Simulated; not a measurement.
Input

```
crystal:
  periodic: [false, false, false]
  atoms:
    - { symbol: B, position_ang: [-0.669849, -0.652359, -0.057636] }
    - { symbol: O, position_ang: [-0.247064, 0.523417, 2.449937] }
    - { symbol: O, position_ang: [-0.022587, -1.844896, 0.047301] }
    - { symbol: O, position_ang: [-1.980461, -0.558074, 0.320467] }
    - { symbol: H, position_ang: [0.09746, 0.989417, 1.675566] }
    - { symbol: "N", position_ang: [-0.036046, 0.579595, -0.601493] }
    - { symbol: C, position_ang: [1.236624, 0.60583, -1.272418] }
    - { symbol: H, position_ang: [-1.161766, 0.37821, 2.183963] }
    - { symbol: H, position_ang: [0.900744, -1.793121, -0.215607] }
    - { symbol: H, position_ang: [-2.275037, -1.391261, 0.700935] }
    - { symbol: H, position_ang: [-0.681643, 1.306935, -0.883161] }
    - { symbol: H, position_ang: [1.21029, 0.20702, -2.305025] }
    - { symbol: H, position_ang: [1.641554, 1.629874, -1.325997] }
    - { symbol: H, position_ang: [1.987682, 0.019411, -0.71673] }
basis:
  gaussian: { orbitals: def2-SVP }
hamiltonian:
  xc: pbe0
  dispersion: d4
relax:
  f_tol: 0.03
  max_steps: 50
output:
  orbitals: {}
```

Command:

```sh
dft run input.yaml --threads 4 --pin off --max-ram 5120MiB --backend cpu --events-out ev --progress --plain --runs-dir out
```

The fields are those of the relaxed geometry.

The calculation used RKS PBE0-D4/def2-SVP.

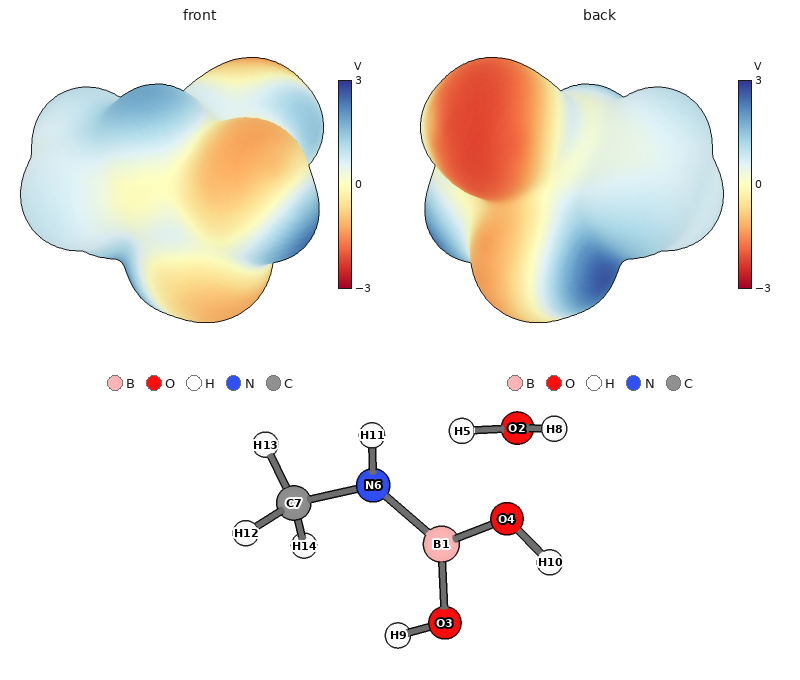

CH6BNO2···H2O. The electrostatic potential painted on the density surface at 0.002 e/bohr³, seen from the front and from behind; the colour scale runs from red (negative) to blue (positive). The bare structure is drawn below in the same view.

> Where is the surface potential most negative and most positive?

The most negative region (about −2.2 V) lies over O2, the most positive (about +2.5 V) over H9. O2 is a likely acceptor of a hydrogen bond.

Run time: the PBE0-D4/def2-SVP relaxation behind this (14 atoms in its input) took 47 s on 4 threads of Arm Neoverse N1, with a peak memory of 0.31 GiB. The host was shared, so the time is rough. The program was a development build.
